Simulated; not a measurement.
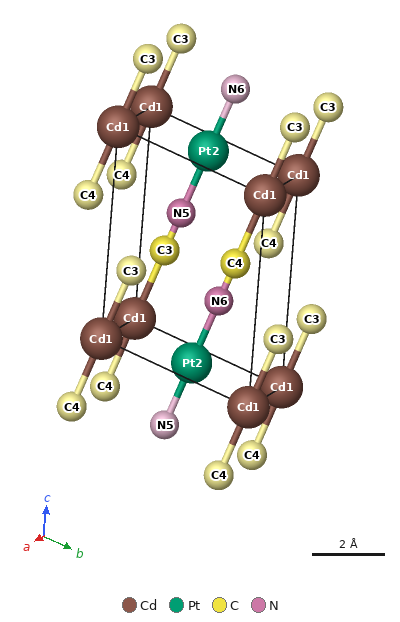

**Figure 1.** The structure as given in the input (ball-and-stick view of the reduced cell, seen slightly off an axis; neighbours outside the cell are drawn fainter; atoms are numbered from 1 in the order of the input). An atom can appear more than once, as a periodic image.

**CdPtC2N2: one change and its effect**

System: CdPtC2N2 (C2/m, 6 atoms in the cell).
Method of the first run: DFT, PBE, plane waves, PAW, no spin polarisation.

The structure was made by a generator, so it may or may not be a known phase. Text and figures count atoms from 1; the logs count them from 0 in places.

The input, the first run:
```yaml
crystal:
  lattice:
    - [5.6712499336, -2.250557607, -0.027975999]
    - [5.6712499336, 2.250557607, -0.027975999]
    - [-1.7979892205, 0.0, 4.1992439323]
  atoms:
    - { symbol: Cd, position: [0.0, 0.0, 0.0] }
    - { symbol: Pt, position: [0.5, 0.5, 0.5] }
    - { symbol: C, position: [0.2030920508, 0.2030920508, 0.2028168174] }
    - { symbol: C, position: [0.7969079492, 0.7969079492, 0.7971831826] }
    - { symbol: "N", position: [0.3150784626, 0.3150784626, 0.3152279651] }
    - { symbol: "N", position: [0.6849215374, 0.6849215374, 0.6847720349] }
basis:
  ecutwfc: 420
kpoints:
  mp_grid: { grid: [8, 8, 8], shift: [0.5, 0.5, 0.5] }
hamiltonian:
  xc: pbe
scf:
  occupations: { method: gaussian, width: 0.02 }
output:
  forces: true
  eigenvalues: true
  stress: true
```

Launched with:
```bash
dft run input.yaml --threads 1 --pin off --max-ram 2560MiB --backend cpu --events-out ev --progress --plain --runs-dir out
```

Hardware: 1 thread of Intel Xeon (Sapphire Rapids), 16 GiB of memory available, shared host.

Output, shortened to warnings, some set-up lines, iterations and results (the first run):
```
Basis set: ecut = 420 eV, 2099 PW (Γ), exchange–correlation on 90×90×64 points (8 copies of the dense FFT grid, shifted against one another)
Symmetry: 4 space group operations
k-points: 144 of 512
Initial density: superposition of atomic densities (neutral atoms: chi_scale 0, normalization atom), corrected by the library's trained network
[...]
SCF iter   1: F=—  HF=-22044.760053 eV  |F-HF|=—  |Δ(HF+E_count)|=         —  Δρ=6.73e-3  dr2=5.54e-2  ethr=1.77e-3  ⟨swp⟩=6.2  Hψ=20588  notcnv=0
SCF iter   2: F=—  HF=-22044.754086 eV  |F-HF|=—  |Δ(HF+E_count)|=   5.97e-3  Δρ=2.67e-3  dr2=1.12e-2  ethr=9.88e-5  ⟨swp⟩=2.0  Hψ=9516  notcnv=0  defer=179
SCF iter   3: F=—  HF=-22044.753560 eV  |F-HF|=—  |Δ(HF+E_count)|=   5.26e-4  Δρ=1.37e-3  dr2=3.48e-3  ethr=2.01e-5  ⟨swp⟩=2.1  Hψ=6463  notcnv=0  defer=35
SCF iter   4: F=—  HF=-22044.753166 eV  |F-HF|=—  |Δ(HF+E_count)|=   3.94e-4  Δρ=4.20e-4  dr2=3.75e-4  ethr=6.22e-6  ⟨swp⟩=2.0  Hψ=6953  notcnv=0  defer=35
SCF iter   5: F=—  HF=-22044.753166 eV  |F-HF|=—  |Δ(HF+E_count)|=   3.11e-7  Δρ=2.61e-4  dr2=1.15e-4  ethr=6.70e-7  ⟨swp⟩=2.0  Hψ=7303  notcnv=0  defer=35
SCF iter   6: F=—  HF=-22044.753168 eV  |F-HF|=—  |Δ(HF+E_count)|=   2.15e-6  Δρ=9.03e-5  dr2=9.47e-6  ethr=2.05e-7  ⟨swp⟩=2.0  Hψ=7251  notcnv=0  defer=35
SCF iter   7: F=—  HF=-22044.753217 eV  |F-HF|=—  |Δ(HF+E_count)|=   4.88e-5  Δρ=2.66e-5  dr2=8.28e-7  ethr=1.69e-8  ⟨swp⟩=2.0  Hψ=7585  notcnv=0  defer=35
SCF iter   8: F=—  HF=-22044.753218 eV  |F-HF|=—  |Δ(HF+E_count)|=   9.45e-7  Δρ=1.18e-5  dr2=1.09e-7  ethr=1.48e-9  ⟨swp⟩=2.0  Hψ=8456  notcnv=0  defer=35
SCF iter   9: F=-22044.753218 eV  HF=-22044.753218 eV  |F-HF|=1.95e-8  |Δ(HF+E_count)|=   4.71e-8  Δρ=2.60e-6  dr2=5.16e-9  ethr=1.79e-10  ⟨swp⟩=5.1  Hψ=16433  notcnv=0
SCF 1 converged in 9 iterations: F = -22044.753218 eV  dr2 = 5.16e-9
SCF converged after 9 iterations
Free energy (F): -22044.753218 eV
Harris-Foulkes:  -22044.753218 eV  (|F-HF|=1.95e-8)
Internal energy: -22044.753218 eV  (E = F + TS)
E sigma→0 (E₀):  -22044.753218 eV
Fermi energy:    6.030252 eV
--- Per-component energies (eV) ---
  E_band       = -1001.884234
  E_kinetic    = 1571.183105
  E_local      = -7748.623377  (includes V_loc(G=0)·N_el)
  E_nonlocal   = 384.260301
  E_hartree    = 3228.430097
  E_xc         = -646.580781
  E_vxc        = -784.626927  (∫ρ·V_xc dr)
  E_paw        = -13990.746891  (= ΣΔE_a)
  E_vpaw       = -880.938544  (= ΣTr[D̂ρ^β])
  E_aug_tail   = 0.000382  (compensation charges beyond the density's cutoff)
  E_ewald      = -4842.676054
  E_smearing   = -0.000000  (= −TS)
  E_closure    = -0.000000  (closes the sum)
  Σ components = -22044.753218   (vs F -22044.753218, Δ=0.00e0)
--- Forces (eV/Å), atoms counted from 1 ---
  atom   1  Cd     0.00000000     0.00000000     0.00000000
  atom   2  Pt     0.00000000     0.00000000    -0.00000000
  atom   3  C      0.00179519     0.00000000     0.00443856
  atom   4  C     -0.00179519    -0.00000000    -0.00443856
  atom   5  N      0.00119154     0.00000000    -0.00351680
  atom   6  N     -0.00119154    -0.00000000     0.00351680
  max |Σ_I F_I| component: 8.67e-19 eV/Å
--- Stress (GPa, compression-positive) ---
        0.000575       0.000000      -0.015555
        0.000000       0.031398       0.000000
       -0.015556       0.000000      -0.036440
  P = ⅓ Tr σ = -0.0015 GPa (-0.015 kbar)
```

The second run used a changed input.

The two runs side by side:

| quantity | the first run | the second run |
| --- | --- | --- |
| outcome | converged | converged |
| free energy per atom (eV) | −3674.1255 | −3674.1256 |
| gap on the mesh (eV) | 0.98 | 1.07 |
| pressure (GPa) | 0.00 | 0.00 |
| largest force (eV/Å) | 0.005 | 0.005 |
| SCF iterations | 9 | 9 |
| irreducible k-points | 144 | 108 |
| plane waves at Γ | 2099 | 2099 |
| wall time (shared host) | 19 s | 13 s |

Which change of the input explains these differences?

The change (lines with − go, lines with + come):
```diff
-  mp_grid: { grid: [8, 8, 8], shift: [0.5, 0.5, 0.5] }
+  mp_grid: { grid: [8, 8, 6], shift: [0.5, 0.5, 0.5] }
```

The free energy of the second run is 0.03 meV per atom lower, which measures how much it depends on this numerical setting. The gap on the mesh goes from 0.98 to 1.07 eV. The number of SCF iterations is the same. The irreducible k-points go from 144 to 108.

Output, shortened to warnings, some set-up lines, iterations and results (the second run):
```
Basis set: ecut = 420 eV, 2099 PW (Γ), exchange–correlation on 90×90×64 points (8 copies of the dense FFT grid, shifted against one another)
Symmetry: 4 space group operations
k-points: 108 of 384
Initial density: superposition of atomic densities (neutral atoms: chi_scale 0, normalization atom), corrected by the library's trained network
[...]
SCF iter   1: F=—  HF=-22044.760237 eV  |F-HF|=—  |Δ(HF+E_count)|=         —  Δρ=6.73e-3  dr2=5.53e-2  ethr=1.77e-3  ⟨swp⟩=6.2  Hψ=15460  notcnv=0
SCF iter   2: F=—  HF=-22044.754291 eV  |F-HF|=—  |Δ(HF+E_count)|=   5.95e-3  Δρ=2.67e-3  dr2=1.12e-2  ethr=9.87e-5  ⟨swp⟩=2.0  Hψ=7136  notcnv=0  defer=135
SCF iter   3: F=—  HF=-22044.753759 eV  |F-HF|=—  |Δ(HF+E_count)|=   5.31e-4  Δρ=1.37e-3  dr2=3.48e-3  ethr=2.01e-5  ⟨swp⟩=2.2  Hψ=4877  notcnv=0  defer=27
SCF iter   4: F=—  HF=-22044.753363 eV  |F-HF|=—  |Δ(HF+E_count)|=   3.96e-4  Δρ=4.21e-4  dr2=3.77e-4  ethr=6.22e-6  ⟨swp⟩=2.0  Hψ=5217  notcnv=0  defer=27
SCF iter   5: F=—  HF=-22044.753361 eV  |F-HF|=—  |Δ(HF+E_count)|=   2.23e-6  Δρ=2.60e-4  dr2=1.15e-4  ethr=6.73e-7  ⟨swp⟩=2.0  Hψ=5480  notcnv=0  defer=27
SCF iter   6: F=—  HF=-22044.753362 eV  |F-HF|=—  |Δ(HF+E_count)|=   1.25e-6  Δρ=9.03e-5  dr2=9.53e-6  ethr=2.05e-7  ⟨swp⟩=2.0  Hψ=5415  notcnv=0  defer=27
SCF iter   7: F=—  HF=-22044.753418 eV  |F-HF|=—  |Δ(HF+E_count)|=   5.56e-5  Δρ=2.66e-5  dr2=8.32e-7  ethr=1.70e-8  ⟨swp⟩=2.0  Hψ=5691  notcnv=0  defer=27
SCF iter   8: F=—  HF=-22044.753419 eV  |F-HF|=—  |Δ(HF+E_count)|=   9.50e-7  Δρ=1.19e-5  dr2=1.10e-7  ethr=1.49e-9  ⟨swp⟩=2.0  Hψ=6341  notcnv=0  defer=27
SCF iter   9: F=-22044.753419 eV  HF=-22044.753419 eV  |F-HF|=1.95e-8  |Δ(HF+E_count)|=   4.74e-8  Δρ=2.60e-6  dr2=5.15e-9  ethr=1.79e-10  ⟨swp⟩=5.1  Hψ=12340  notcnv=0
SCF 1 converged in 9 iterations: F = -22044.753419 eV  dr2 = 5.15e-9
SCF converged after 9 iterations
Free energy (F): -22044.753419 eV
Harris-Foulkes:  -22044.753419 eV  (|F-HF|=1.95e-8)
Internal energy: -22044.753419 eV  (E = F + TS)
E sigma→0 (E₀):  -22044.753419 eV
Fermi energy:    6.051477 eV
--- Per-component energies (eV) ---
  E_band       = -1001.891155
  E_kinetic    = 1571.180447
  E_local      = -7748.614015  (includes V_loc(G=0)·N_el)
  E_nonlocal   = 384.259494
  E_hartree    = 3228.422323
  E_xc         = -646.579996
  E_vxc        = -784.625929  (∫ρ·V_xc dr)
  E_paw        = -13990.745999  (= ΣΔE_a)
  E_vpaw       = -880.936839  (= ΣTr[D̂ρ^β])
  E_aug_tail   = 0.000382  (compensation charges beyond the density's cutoff)
  E_ewald      = -4842.676054
  E_smearing   = -0.000000  (= −TS)
  E_closure    = 0.000000  (closes the sum)
  Σ components = -22044.753419   (vs F -22044.753419, Δ=0.00e0)
--- Forces (eV/Å), atoms counted from 1 ---
  atom   1  Cd     0.00000000     0.00000000     0.00000000
  atom   2  Pt     0.00000000     0.00000000    -0.00000000
  atom   3  C      0.00198390     0.00000000     0.00451554
  atom   4  C     -0.00198390    -0.00000000    -0.00451554
  atom   5  N      0.00100850     0.00000000    -0.00360856
  atom   6  N     -0.00100850    -0.00000000     0.00360856
  max |Σ_I F_I| component: 4.34e-19 eV/Å
--- Stress (GPa, compression-positive) ---
        0.001315       0.000000      -0.013778
        0.000000       0.029258       0.000000
       -0.013778       0.000000      -0.039057
  P = ⅓ Tr σ = -0.0028 GPa (-0.028 kbar)
```

For both runs: Spin–orbit coupling is left out, which matters for Pt.
